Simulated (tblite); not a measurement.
## C₅H₁₀OS: saddle-point search

- system: C₅H₁₀OS (propyl ethenyl sulfoxide), SMILES C=C[S@](=O)CCC
- method: GFN2-xTB saddle search (eigenvector following) and harmonic vibrations, gas phase (tblite 0.8.0)

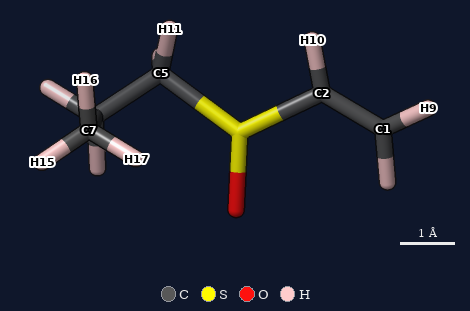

Figure 1. The starting structure (stick view, seen at a tilt; atoms are numbered from 1 in the order of the input). Bond lengths as drawn: C–C 1.33 to 1.52 Å, C–H 1.07 to 1.09 Å, C–S 1.76 to 1.90 Å and O–S 1.48 Å.

Input:
```
{"job": {"xc": "GFN2-xTB", "basis": "xTB", "kind": "saddle"}, "charge": 0, "multiplicity": 1}
C      3.289101    -0.113591    -1.027678
C      2.279190    -0.451765    -0.239307
S      0.773879     0.461271    -0.133665
O      0.600179     1.702489    -0.925201
C     -0.458914     0.090292     1.257204
C     -1.817658     0.469299     0.717139
C     -2.251676    -0.424527    -0.435882
H      3.337327     0.863741    -1.473098
H      4.051933    -0.821684    -1.297567
H      2.141324    -1.393444     0.258113
H     -0.323646    -0.979755     1.374557
H     -0.223257     0.614334     2.184708
H     -1.782741     1.506107     0.376467
H     -2.539183     0.407227     1.537048
H     -3.220869    -0.110958    -0.812901
H     -2.324959    -1.460994    -0.114985
H     -1.530028    -0.358042    -1.244950
```

The first line tells a small driver script what to run in tblite; the rest is the geometry in Å.

Run on 1 CPU thread, shared host.

Launched with:
```bash
OMP_NUM_THREADS=1 python <driver script> task.json out
```

Output:
```
step      E/eV     max force
  0    -625.55165   3.9612
  1    -625.93303   3.6724
  2    -626.26319   2.3647
  3    -626.55682   1.3773
  4    -626.64418   1.6667
  5    -626.70600   1.5817
  6    -626.86770   1.1783
  7    -626.97365   1.1276
  8    -627.07453   0.8488
  9    -627.13876   1.1172
 10    -627.20495   0.4414
 11    -627.25218   0.2946
 12    -627.26815   0.2811
 13    -627.27152   0.3786
 14    -627.27288   0.2731
 15    -627.28498   0.2541
 16    -627.29529   0.1442
 17    -627.31100   0.1960
 18    -627.31837   0.2641
 19    -627.33402   0.3342
 20    -627.35024   0.1768
 21    -627.35662   0.1237
 22    -627.36124   0.1565
 23    -627.36661   0.2201
 24    -627.37163   0.1844
 25    -627.37478   0.2601
 26    -627.37886   0.1392
 27    -627.38083   0.1282
 28    -627.38164   0.0372
 29    -627.38120   0.1488
 30    -627.38213   0.0159
 31    -627.38175   0.0164
 32    -627.38148   0.0274
 33    -627.38145   0.0181
 34    -627.38146   0.0024
lowest wavenumbers (cm-1): -35.2 86.6 102.7 181.5 207.0 238.5
```

Trajectory as extended XYZ (Å, eV, eV/Å), 12 frames, from step=0 to step=34:
```
17
Properties=species:S:1:pos:R:3:forces:R:3 step=0 energy=-625.55165
C     3.2891   -0.1136   -1.0277   -0.0180  -0.0110   0.0120
C     2.2792   -0.4518   -0.2393    0.5590   0.7970   0.8620
S     0.7739    0.4613   -0.1337   -1.8840  -2.2590  -2.6530
O     0.6002    1.7025   -0.9252    0.7190   0.7890   1.0840
C    -0.4589    0.0903    1.2572    0.6170   0.7060   0.7190
C    -1.8177    0.4693    0.7171    0.0030  -0.0070  -0.0110
C    -2.2517   -0.4245   -0.4359   -0.0100  -0.0110  -0.0060
H     3.3373    0.8637   -1.4731    0.0030   0.0100   0.0050
H     4.0519   -0.8217   -1.2976    0.0100  -0.0150  -0.0040
H     2.1413   -1.3934    0.2581   -0.0080  -0.0100  -0.0010
H    -0.3236   -0.9798    1.3746    0.0170   0.0000  -0.0110
H    -0.2233    0.6143    2.1847    0.0000   0.0100  -0.0060
H    -1.7827    1.5061    0.3765    0.0090  -0.0010   0.0080
H    -2.5392    0.4072    1.5370   -0.0030   0.0050  -0.0180
H    -3.2209   -0.1110   -0.8129   -0.0210   0.0090   0.0160
H    -2.3250   -1.4610   -0.1150    0.0080  -0.0120   0.0050
H    -1.5300   -0.3580   -1.2449   -0.0020   0.0000  -0.0020
17
Properties=species:S:1:pos:R:3:forces:R:3 step=3 energy=-626.55682
C     3.2433   -0.1373   -1.0462   -0.0650   0.0950   0.0770
C     2.2793   -0.3723   -0.1708   -0.3540   0.1410   0.1720
S     0.6226    0.3630   -0.3021   -0.4300   0.4370  -1.2200
O     0.5983    1.7656   -0.7895    0.4130  -0.8440   1.0070
C    -0.4254    0.0979    1.2769    0.2030  -0.0500  -0.5080
C    -1.8037    0.4606    0.7297    0.0100  -0.0100   0.0890
C    -2.2072   -0.4133   -0.4557   -0.0480  -0.0090   0.0530
H     3.3067    0.7980   -1.5847   -0.1080  -0.1210   0.0690
H     3.9978   -0.8769   -1.2691    0.1230   0.1450   0.1860
H     2.1548   -1.3155    0.3404    0.1800  -0.0080   0.0410
H    -0.3141   -0.9796    1.3959   -0.0420   0.0400   0.1240
H    -0.2140    0.6089    2.2106    0.3280   0.2010  -0.1990
H    -1.7702    1.5027    0.4036   -0.0270   0.0080   0.0320
H    -2.5501    0.3801    1.5238    0.0080  -0.0180   0.0220
H    -3.1840   -0.1191   -0.8294   -0.0380   0.0000   0.0610
H    -2.2454   -1.4629   -0.1706   -0.0130   0.0130   0.0220
H    -1.4887   -0.3000   -1.2628   -0.1390  -0.0220  -0.0300
17
Properties=species:S:1:pos:R:3:forces:R:3 step=6 energy=-626.86770
C     3.2121   -0.1352   -1.0344   -0.1110   0.0030   0.1530
C     2.2103   -0.3872   -0.2043   -0.0290  -0.0090  -0.0560
S     0.5997    0.4293   -0.3535   -0.1530   0.9240  -0.7150
O     0.7114    1.8962   -0.5484    0.2280  -1.0070   0.5200
C    -0.3987    0.0875    1.2092    0.0650  -0.0250  -0.2230
C    -1.7947    0.4532    0.7054    0.0030  -0.0230   0.0320
C    -2.2266   -0.4584   -0.4418   -0.0340  -0.0090   0.0380
H     3.2974    0.7981   -1.5693   -0.1430  -0.0440   0.0610
H     3.9927   -0.8597   -1.2152    0.0920   0.1280   0.1890
H     2.1061   -1.3407    0.2891    0.0380  -0.0200   0.0860
H    -0.3120   -0.9814    1.4030    0.0470   0.0590  -0.0210
H    -0.1221    0.6575    2.0939    0.1900   0.0820  -0.2090
H    -1.7534    1.4857    0.3495   -0.0480  -0.0100   0.0170
H    -2.5293    0.4076    1.5136    0.0700  -0.0410   0.0330
H    -3.1860   -0.1441   -0.8424   -0.0540  -0.0030   0.0710
H    -2.3087   -1.4904   -0.1056   -0.0330   0.0150   0.0220
H    -1.4983   -0.4178   -1.2487   -0.1290  -0.0190   0.0010
17
Properties=species:S:1:pos:R:3:forces:R:3 step=9 energy=-627.13876
C     3.2079   -0.1431   -0.9728    0.0140  -0.1090   0.1430
C     2.1132   -0.4009   -0.2792   -0.0200   0.0370  -0.1910
S     0.5926    0.5877   -0.4626    0.1790   0.9360  -0.0980
O     0.8907    2.0385   -0.3573   -0.0070  -1.1120   0.1070
C    -0.3537    0.0995    1.0801   -0.0660   0.0920  -0.1820
C    -1.7885    0.4428    0.6831    0.0340  -0.0550   0.0470
C    -2.2813   -0.5172   -0.3964    0.0380  -0.0280   0.0280
H     3.3522    0.7982   -1.4741   -0.0810   0.0430  -0.0100
H     4.0186   -0.8584   -1.0514   -0.0620   0.1700   0.1330
H     1.9494   -1.3546    0.1925   -0.0370  -0.0470   0.0980
H    -0.2375   -0.9670    1.2604    0.0600   0.0180  -0.0610
H    -0.0127    0.6690    1.9410    0.0840   0.0720  -0.0940
H    -1.7893    1.4652    0.2952   -0.0460  -0.0240   0.0250
H    -2.4608    0.4134    1.5454    0.0870  -0.0440  -0.0020
H    -3.2530   -0.2114   -0.7703   -0.0620   0.0070   0.0200
H    -2.3648   -1.5289   -0.0009   -0.0170   0.0430   0.0000
H    -1.5829   -0.5329   -1.2325   -0.1000   0.0010   0.0340
17
Properties=species:S:1:pos:R:3:forces:R:3 step=12 energy=-627.26815
C     3.2223   -0.1405   -0.9066    0.1110  -0.0120  -0.0370
C     2.1096   -0.4304   -0.2618    0.0330  -0.1760   0.0460
S     0.6056    0.5543   -0.5768    0.0450   0.0950  -0.0600
O     0.9707    1.9669   -0.4265    0.0140  -0.1530   0.0120
C    -0.3239    0.0808    0.9657   -0.0700   0.0410  -0.0070
C    -1.7851    0.4205    0.6956    0.0040   0.0040   0.0360
C    -2.3578   -0.4777   -0.3967   -0.0230   0.0020  -0.0260
H     3.2719    0.7399   -1.5364    0.0230  -0.1570   0.1310
H     4.1198   -0.7481   -0.8348   -0.1890   0.2050   0.0360
H     1.9963   -1.3082    0.3657    0.0000   0.1830  -0.1300
H    -0.1959   -0.9861    1.1386    0.0050   0.0140  -0.0190
H     0.0853    0.6552    1.7961    0.0020  -0.0100  -0.0590
H    -1.8447    1.4656    0.3785    0.0020  -0.0440   0.0330
H    -2.3754    0.3144    1.6124    0.0700  -0.0060  -0.0660
H    -3.3800   -0.1874   -0.6366    0.0720  -0.0300   0.0430
H    -2.3610   -1.5179   -0.0723   -0.0150   0.0430  -0.0170
H    -1.7576   -0.4011   -1.3041   -0.0850   0.0010   0.0820
17
Properties=species:S:1:pos:R:3:forces:R:3 step=15 energy=-627.28498
C     3.2013   -0.1558   -0.8875   -0.1750  -0.0490   0.1200
C     2.0343   -0.4636   -0.3508    0.2150   0.0520  -0.1250
S     0.6134    0.6550   -0.5828    0.0000  -0.0010  -0.0400
O     1.1103    2.0118   -0.3441    0.0080  -0.0340  -0.0210
C    -0.3169    0.1562    0.9549   -0.0310   0.0010   0.0040
C    -1.7928    0.4192    0.6906    0.0030   0.0140   0.0210
C    -2.3327   -0.5286   -0.3752   -0.0090   0.0050  -0.0020
H     3.3357    0.7872   -1.3945   -0.0140  -0.0230   0.0580
H     4.0618   -0.8042   -0.8296   -0.0260   0.0280   0.0260
H     1.8337   -1.3965    0.1522    0.0100   0.0170  -0.0430
H    -0.1418   -0.8996    1.1511   -0.0030   0.0080  -0.0010
H     0.0704    0.7643    1.7709   -0.0020  -0.0070  -0.0260
H    -1.9108    1.4536    0.3570    0.0080  -0.0310   0.0200
H    -2.3649    0.2980    1.6156    0.0360   0.0120  -0.0370
H    -3.3550   -0.2678   -0.6390    0.0120  -0.0110   0.0320
H    -2.3233   -1.5553   -0.0137    0.0030   0.0090  -0.0050
H    -1.7228   -0.4738   -1.2751   -0.0360   0.0100   0.0180
17
Properties=species:S:1:pos:R:3:forces:R:3 step=18 energy=-627.31837
C     3.2053   -0.1515   -0.8037   -0.2490   0.0230   0.0850
C     1.9935   -0.5075   -0.4146    0.2320  -0.0370  -0.0750
S     0.5955    0.6321   -0.6522    0.0070   0.0050  -0.0050
O     1.1345    1.9811   -0.4681   -0.0170  -0.0330  -0.0240
C    -0.2999    0.1930    0.9288    0.0080  -0.0020   0.0020
C    -1.7869    0.4192    0.7027    0.0050   0.0110   0.0080
C    -2.3333   -0.5293   -0.3584   -0.0110  -0.0060  -0.0040
H     3.3816    0.8449   -1.1906   -0.0590  -0.1500   0.1090
H     4.0569   -0.8085   -0.7374    0.0080   0.0110   0.0170
H     1.7365   -1.4908   -0.0382    0.0720   0.1650  -0.1100
H    -0.1019   -0.8495    1.1702    0.0030   0.0150  -0.0090
H     0.1002    0.8431    1.7054    0.0000  -0.0130  -0.0280
H    -1.9453    1.4529    0.3873    0.0060  -0.0060   0.0030
H    -2.3266    0.2693    1.6418    0.0140   0.0110  -0.0050
H    -3.3903   -0.3413   -0.5315    0.0120  -0.0040   0.0200
H    -2.2168   -1.5646   -0.0430   -0.0050   0.0130   0.0000
H    -1.8030   -0.3926   -1.2984   -0.0250  -0.0030   0.0150
17
Properties=species:S:1:pos:R:3:forces:R:3 step=21 energy=-627.35662
C     3.2001   -0.1367   -0.7011   -0.1130   0.0120   0.0490
C     1.9618   -0.5395   -0.4973    0.1060  -0.0190  -0.0450
S     0.5792    0.6173   -0.7275    0.0150   0.0050  -0.0050
O     1.1432    1.9593   -0.5713   -0.0180  -0.0310  -0.0210
C    -0.2742    0.2085    0.8852   -0.0020  -0.0010   0.0010
C    -1.7679    0.4285    0.7026    0.0050   0.0000  -0.0010
C    -2.3480   -0.5409   -0.3215   -0.0120  -0.0010  -0.0050
H     3.3909    0.9025   -0.9315   -0.0310  -0.0810   0.0500
H     4.0531   -0.7916   -0.6309   -0.0040   0.0140   0.0140
H     1.6709   -1.5585   -0.2849    0.0410   0.0900  -0.0500
H    -0.0640   -0.8276    1.1430    0.0000   0.0100  -0.0080
H     0.1495    0.8760    1.6337    0.0010  -0.0100  -0.0200
H    -1.9389    1.4558    0.3734    0.0050  -0.0070   0.0020
H    -2.2755    0.2959    1.6618    0.0130   0.0050  -0.0030
H    -3.4165   -0.3752   -0.4418    0.0300  -0.0040   0.0150
H    -2.1948   -1.5709   -0.0031   -0.0110   0.0240  -0.0020
H    -1.8688   -0.4029   -1.2889   -0.0250  -0.0070   0.0290
17
Properties=species:S:1:pos:R:3:forces:R:3 step=24 energy=-627.37163
C     3.1463   -0.1791   -0.6333   -0.1820  -0.0050   0.0290
C     1.8802   -0.5460   -0.5985    0.1730   0.0110  -0.0300
S     0.5683    0.7016   -0.7638    0.0430   0.0280   0.0100
O     1.2203    1.9997   -0.5761   -0.0350  -0.0670  -0.0200
C    -0.2525    0.2855    0.8667   -0.0160  -0.0120   0.0090
C    -1.7582    0.4251    0.7047    0.0140   0.0080   0.0050
C    -2.3022   -0.5847   -0.2998   -0.0190  -0.0160   0.0000
H     3.3889    0.8731   -0.7089   -0.0410  -0.1120   0.0300
H     3.9669   -0.8751   -0.5738   -0.0080   0.0180   0.0030
H     1.5250   -1.5661   -0.5464    0.0580   0.1250  -0.0300
H     0.0151   -0.7307    1.1515   -0.0080   0.0280  -0.0100
H     0.1505    0.9940    1.5886   -0.0100  -0.0180  -0.0180
H    -1.9900    1.4388    0.3686    0.0100  -0.0290   0.0060
H    -2.2425    0.2747    1.6736    0.0130   0.0110  -0.0070
H    -3.3809   -0.4808   -0.3997    0.0460  -0.0040   0.0110
H    -2.0851   -1.6023    0.0236   -0.0140   0.0450  -0.0070
H    -1.8500   -0.4276   -1.2770   -0.0220  -0.0130   0.0200
17
Properties=species:S:1:pos:R:3:forces:R:3 step=27 energy=-627.38083
C     3.0856   -0.2235   -0.5695   -0.1280   0.0070  -0.0030
C     1.8104   -0.5255   -0.7016    0.1220  -0.0010   0.0010
S     0.5642    0.7952   -0.7907    0.0250   0.0090   0.0090
O     1.2857    2.0476   -0.5584   -0.0190  -0.0340  -0.0110
C    -0.2330    0.3490    0.8461   -0.0050  -0.0030  -0.0040
C    -1.7430    0.4247    0.6978    0.0000   0.0000  -0.0070
C    -2.2581   -0.6353   -0.2693    0.0050   0.0050   0.0100
H     3.3732    0.8166   -0.4862   -0.0400  -0.0960  -0.0010
H     3.8705   -0.9607   -0.5302   -0.0070   0.0160   0.0010
H     1.4064   -1.5216   -0.8128    0.0540   0.0970   0.0030
H     0.0818   -0.6504    1.1395   -0.0020   0.0040  -0.0030
H     0.1462    1.0810    1.5565    0.0000  -0.0030  -0.0030
H    -2.0176    1.4174    0.3344    0.0030  -0.0080   0.0030
H    -2.2100    0.2857    1.6764    0.0010   0.0030  -0.0010
H    -3.3387   -0.5709   -0.3654   -0.0070   0.0020   0.0050
H    -2.0061   -1.6321    0.0874   -0.0020   0.0020   0.0020
H    -1.8177   -0.4974   -1.2539    0.0000   0.0000   0.0000
17
Properties=species:S:1:pos:R:3:forces:R:3 step=30 energy=-627.38213
C     3.0626   -0.2396   -0.5483   -0.0080  -0.0080   0.0040
C     1.7905   -0.5137   -0.7338    0.0120   0.0100  -0.0030
S     0.5645    0.8260   -0.7995   -0.0030  -0.0040  -0.0010
O     1.3052    2.0635   -0.5526   -0.0010   0.0020  -0.0030
C    -0.2265    0.3680    0.8373    0.0010   0.0000  -0.0020
C    -1.7372    0.4247    0.6943   -0.0040   0.0000   0.0010
C    -2.2437   -0.6515   -0.2582   -0.0010   0.0000  -0.0010
H     3.3603    0.7889   -0.4138    0.0040   0.0080   0.0030
H     3.8355   -0.9889   -0.5145    0.0060  -0.0020  -0.0020
H     1.3772   -1.4950   -0.8973   -0.0010  -0.0080  -0.0040
H     0.1022   -0.6269    1.1303    0.0000  -0.0050   0.0030
H     0.1458    1.1047    1.5462    0.0020   0.0030   0.0020
H    -2.0244    1.4099    0.3211   -0.0010   0.0020   0.0000
H    -2.1985    0.2914    1.6763   -0.0010   0.0010  -0.0010
H    -3.3255   -0.6008   -0.3501   -0.0040   0.0010   0.0010
H    -1.9789   -1.6411    0.1090   -0.0010  -0.0010   0.0000
H    -1.8088   -0.5198   -1.2463   -0.0020   0.0000   0.0010
17
Properties=species:S:1:pos:R:3:forces:R:3 step=34 energy=-627.38146
C     3.0232   -0.2816   -0.5581    0.0020  -0.0010   0.0000
C     1.7425   -0.4997   -0.7569   -0.0020   0.0010   0.0000
S     0.5690    0.8882   -0.7772   -0.0010   0.0000  -0.0010
O     1.3608    2.0883   -0.5053    0.0010   0.0010   0.0000
C    -0.2299    0.4224    0.8549    0.0000   0.0000   0.0000
C    -1.7394    0.4199    0.6906    0.0000   0.0000   0.0000
C    -2.1928   -0.6803   -0.2614    0.0000   0.0000   0.0000
H     3.3599    0.7298   -0.3878    0.0010   0.0020   0.0010
H     3.7673   -1.0604   -0.5490    0.0010  -0.0010   0.0000
H     1.2918   -1.4582   -0.9541   -0.0010  -0.0020  -0.0010
H     0.1332   -0.5536    1.1706    0.0000   0.0000   0.0000
H     0.1038    1.1846    1.5562    0.0000   0.0000   0.0000
H    -2.0592    1.3910    0.3070    0.0000   0.0000   0.0000
H    -2.2088    0.2752    1.6671    0.0000   0.0000   0.0000
H    -3.2748   -0.6721   -0.3651    0.0000   0.0000   0.0000
H    -1.8939   -1.6570    0.1140    0.0000   0.0000   0.0000
H    -1.7528   -0.5364   -1.2455    0.0000   0.0000   0.0000
```

Key numbers:

| quantity | value |
| --- | --- |
| outcome | converged |
| total energy | −627.3815 eV |
| point group | C1 |
| wall time | 4.7 s |
| peak memory | 0.2 GiB |

Hardware used: one thread of Arm Neoverse V2. The machine was shared with other jobs.
